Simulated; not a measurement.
# Into the barrier: Zn/BeO/Ir

The density of states of Zn/BeO/Ir, layer by layer along the current (PBE). Dotted lines bound the barrier, the dashed one is the Fermi level; the scale's end colour stands for higher values too. The parts are Zn hcp (0001), BeO zinc blende (111) and Ir fcc (111). To fit on one net, parts of the stack are strained in the plane by up to 2.8 %. Spin–orbit coupling is left out. The stack stands between vacuum, so its outermost layers are free surfaces.

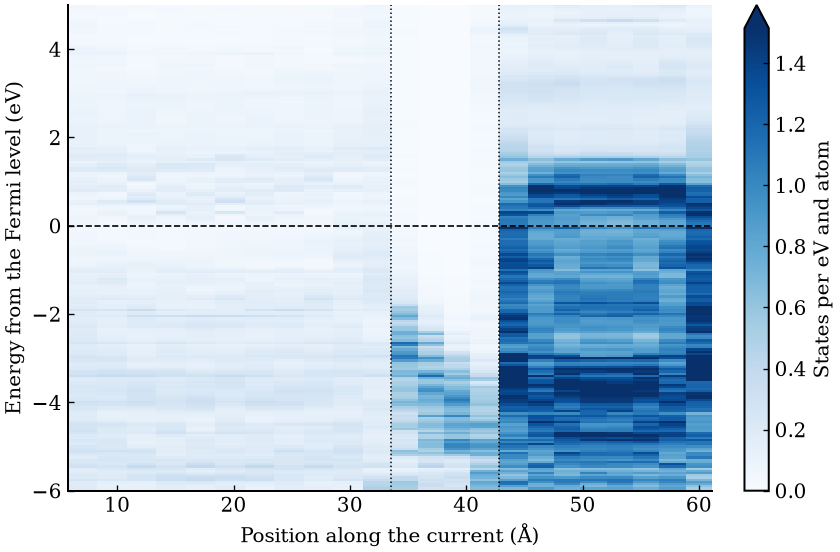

Within 0.15 eV of the Fermi level the layers inside the left electrode have 0.039 to 0.12 states per eV and atom and those inside the right one about 0.85; the barrier's first layer has 0.041 (Be/O), its last one 0.034 (Be/O), and those between them 0.0018 to 0.0044. States of a metal reach a little way into an insulator beside it; here few of them are left in the middle.

Values given without a source come from calculations.

Measured cost: 2.6 min on 4 threads of Arm Neoverse V1, shared host (SCF, transmission and DOS, PBE, Be4Zn11Ir8O4, 27 atoms, k-mesh 12×12×1, cutoff 420 eV).
